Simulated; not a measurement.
# TiC/SiC/Ag: predicting the conductance of a thicker barrier

How it was computed: unnamed code, plane waves with PAW datasets, PBE. Interfaces are relaxed in a short slab (with D3(BJ) where the barrier is layered), set between ideal electrode layers that go on as semi-infinite leads, and the zero-bias conductance G at 300 K comes from T(E) on a typed mesh. The error is the largest of the program's estimates from energy step, mesh, the leads' potential steps and neutrality; its separate bound for narrow resonances between the energies solved isn't counted and can be far larger. The lower electrode is TiC (rock salt 111), the upper Ag (fcc 111) and the barrier SiC (wurtzite 0001), on a net of side 3.09 Å; d is the distance between the electrodes' last planes.

The runs shown:

```tsv
planes in the barrier	d (Å)	G (S/m²)	error (%)	lead step (meV)
4	7.52	6.65e12	28	33
8	12.59	4.47e11	28	35
12	17.66	2.74e10	28	36
```

Q: A further run has 16 planes, d = 22.73 Å. Fit G ∝ exp(−βd) to the rows shown and predict its conductance.

A: Take y = ln G: 29.53, 26.83 and 24.03. The means are d = 12.59 Å and y = 26.79; Σ(Δd Δy) = −27.85 and Σ(Δd)² = 51.41, so the slope is −0.542 Å⁻¹ (β = 0.542 Å⁻¹). At d = 22.73 Å, y = 26.79 − 0.542 × 10.14 = 21.30, or G = 1.78e9 S/m².

**The withheld run.** The run gave 2.09e9 S/m², with an error estimate of 31 % and a lead step of 36 meV. The prediction is 0.853 times that, too low by 15 %. That lies within the runs' own error estimates, carried through the fit.

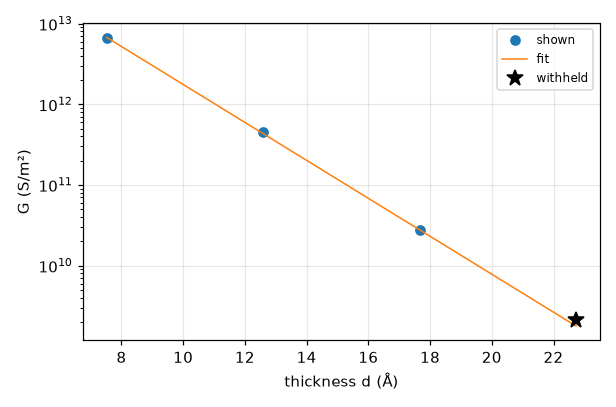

Fit and withheld run.

**Limits.** The interfaces are ideal, one cell wide, strained to a common net and relaxed from one registry with their symmetry kept. PBE's gaps are too small, so true decay constants are likely larger where the Fermi level lies deep in a gap. No spin-orbit coupling, phonons, disorder or image charges enter. The rows shown are chosen by tests on error estimates (under 100 to 120 %), lead steps (under 150 meV, though the program warns over 25), intact interfaces and, for fits, a steady trend in the rows shown; the data set holds 414 series of this kind, and not all pass.

Wall times in the study that this comes from, which may hold more runs than are used here (PBE, cutoff 420 eV), all on 4 threads of Arm Neoverse V1, shared host:

| run | formula | atoms | k-mesh | wall time |
| --- | --- | --- | --- | --- |
| cell relaxation | TiC | 6 | 12×12×4 | 6.6 s |
| cell relaxation | Ag | 3 | 12×12×5 | 6.3 s |
| relaxation of atoms | TiSi2Ag2C3 | 16 | 8×8×1 | 48 s |
| SCF and transmission | Ti8Si2Ag8C9 | 27 | 12×12×1 | 2.3 min |
| SCF and transmission | Ti8Si4Ag8C11 | 31 | 12×12×1 | 2.5 min |
| SCF and transmission | Ti8Si6Ag8C13 | 35 | 12×12×1 | 3.1 min |
| SCF and transmission | Ti8Si8Ag8C15 | 39 | 12×12×1 | 3.7 min |

[Logs are printed without paths, hosts, clocks, repeated set-up lines and the standing remarks that a program may print on its own settings, such as how far it seeks lower states.]
